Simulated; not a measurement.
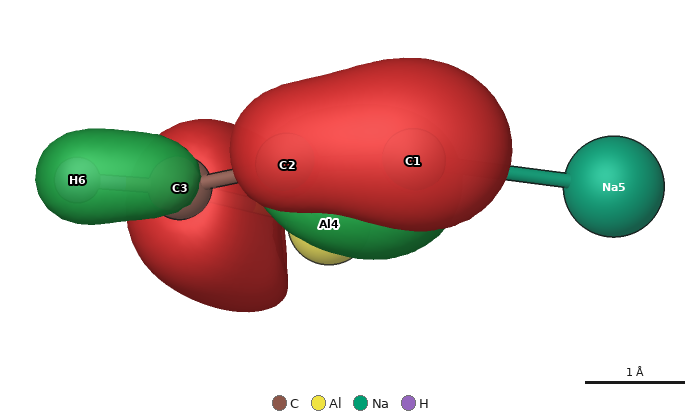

*C3HAlNa (doublet). The HOMO−1 (β) at ±0.15 Å⁻³ᐟ² (green and red are the two phases), seen from one side.*

Geometry: B3LYP/6-31G*.

All numbers below come from isolated molecule in a Gaussian basis; Kohn-Sham density functional theory, functional PBE0.

The calculation's input:

```
crystal:
  periodic: [false, false, false]
  atoms:
    - {symbol: C, position_ang: [-1.422458, -0.409368, 2.880060]}
    - {symbol: C, position_ang: [-1.058729, -1.341338, 2.063079]}
    - {symbol: C, position_ang: [-0.624940, -1.738987, 0.835602]}
    - {symbol: Al, position_ang: [-0.783376, 0.236887, 0.634655]}
    - {symbol: Na, position_ang: [-1.783757, 1.774568, 3.245561]}
    - {symbol: H, position_ang: [-0.401693, -2.738872, 0.485832]}
basis:
  gaussian:
    orbitals: def2-TZVPD
total_charge: 0
magnetization:
  spin_polarized: true
  initial_magnetization: 1
hamiltonian:
  xc: {name: PBE0}
output: {forces: true, orbitals: {seedname: orbitals}}
```

Launched as:

```sh
dft run input.yaml --threads 1 --pin off --max-ram 2610MiB --events-out events.jsonl --progress --plain --runs-dir runs
```

Question: What is the character of this orbital?

Answer: It lies mainly on C1 (about 35 %), Al4 (about 20 %), C3 (about 20 %) and C2 (about 20 %); it is symmetric in the molecular plane (an in-plane orbital: σ, lone-pair or in-plane π type). Its energy is −6.09 eV.

Time and hardware: the run behind this (6 atoms in its input) took 14 s of wall time on one thread of Intel Xeon 6975P-C (Granite Rapids). The host was shared, so the time is rough. The program was a development build.
